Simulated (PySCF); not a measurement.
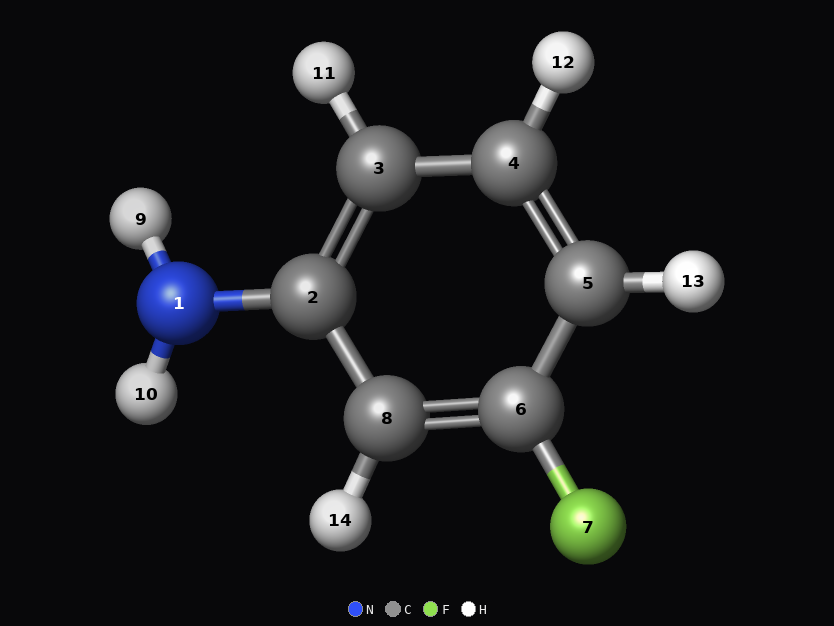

The atoms are numbered. Computed geometry: PBE0-D3(BJ)/def2-SVP optimisation. No frequency run is at hand to confirm it as a minimum.

Which atoms are bonded, and how long are the bonds?

```json
{"bond": "N1–C2", "length (Å)": "1.376", "order": "single"}
{"bond": "N1–H9", "length (Å)": "1.011", "order": "single"}
{"bond": "N1–H10", "length (Å)": "1.011", "order": "single"}
{"bond": "C2–C3", "length (Å)": "1.408", "order": "aromatic"}
{"bond": "C2–C8", "length (Å)": "1.405", "order": "aromatic"}
{"bond": "C3–C4", "length (Å)": "1.390", "order": "aromatic"}
{"bond": "C3–H11", "length (Å)": "1.093", "order": "single"}
{"bond": "C4–C5", "length (Å)": "1.394", "order": "aromatic"}
{"bond": "C4–H12", "length (Å)": "1.093", "order": "single"}
{"bond": "C5–C6", "length (Å)": "1.389", "order": "aromatic"}
{"bond": "C5–H13", "length (Å)": "1.090", "order": "single"}
{"bond": "C6–F7", "length (Å)": "1.334", "order": "single"}
{"bond": "C6–C8", "length (Å)": "1.387", "order": "aromatic"}
{"bond": "C8–H14", "length (Å)": "1.092", "order": "single"}
```

The PBE0-D3(BJ)/def2-SVP geometry optimisation behind this (14 atoms in its input) took 34 s (wall time) on one thread (processor not recorded).
